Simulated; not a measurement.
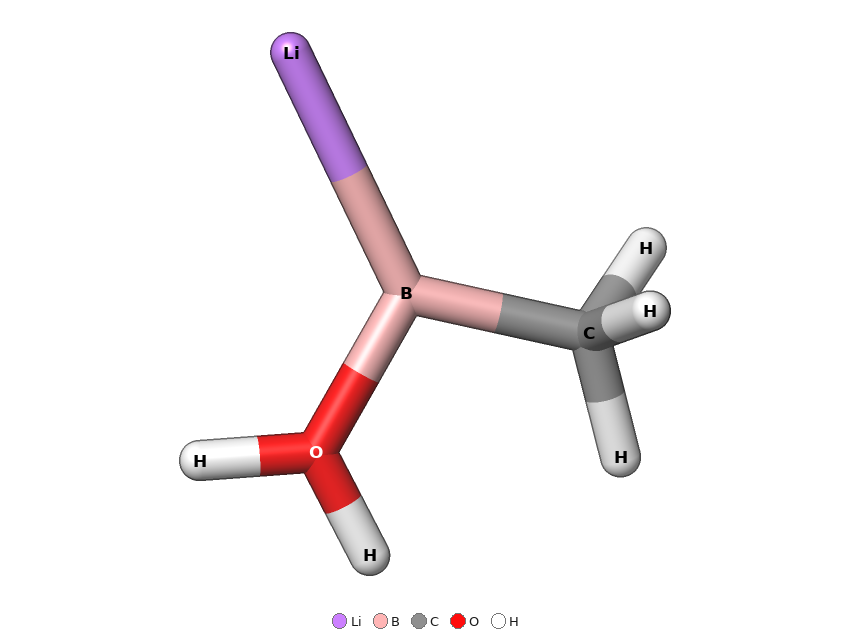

The species has charge +1 and is a spin singlet. The computed structure is the end point of a PBE0-D4/def2-TZVP optimisation. No frequency run is at hand to confirm it as a minimum. Level of theory: RKS PBE0-D4/def2-TZVPP.

What is the HOMO–LUMO gap?

Answer. 5.33 eV.

What is the HOMO energy (Kohn–Sham orbital)?

Answer. −10.48 eV.

Estimate the dispersion correction.

Answer. −8.1 kJ/mol.

Time and hardware: the PBE0-D4/def2-TZVPP run behind this (9 atoms in its input) took 1.9 s of wall time on 2 threads of Arm Neoverse V2. The host was shared with other jobs. The program was a development build.
